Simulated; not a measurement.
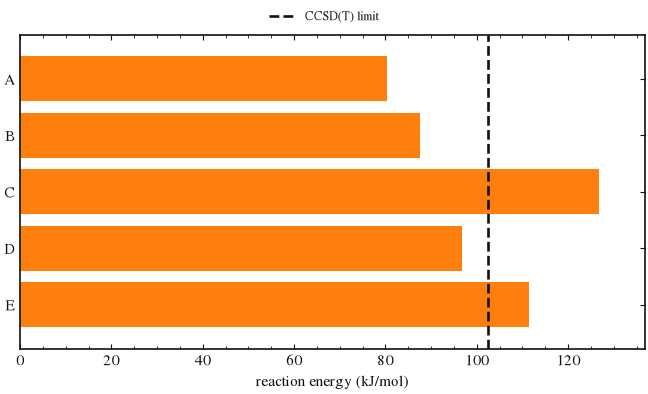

Electronic reaction energy of CH₇BOSi (BCO[SiH3]) → CH₇BOSi (OCB[SiH3]) (SMILES in brackets) at several levels (functionals in def2-TZVPP unless a basis is named), isolated molecules at PBE0-D4 triple-zeta geometries, minima by their frequencies, no zero-point or thermal terms. The line is frozen-core CCSD(T) at the basis limit (MP2 extrapolated from triple and quadruple zeta, plus CCSD(T) less MP2 in a smaller set). The distance of HF/def2-SVP to the limit includes basis error.

### The letters stand for B97M-V, HF/def2-QZVPP, HF/def2-SVP, PBE-D4 and PBE0-D4. Which is which?

A: PBE-D4 (80.4 kJ/mol); B: PBE0-D4 (87.5 kJ/mol); C: HF/def2-QZVPP (126.7 kJ/mol); D: B97M-V (96.7 kJ/mol); E: HF/def2-SVP (111.5 kJ/mol).

Known limits of this run: one conformer of each flexible molecule.
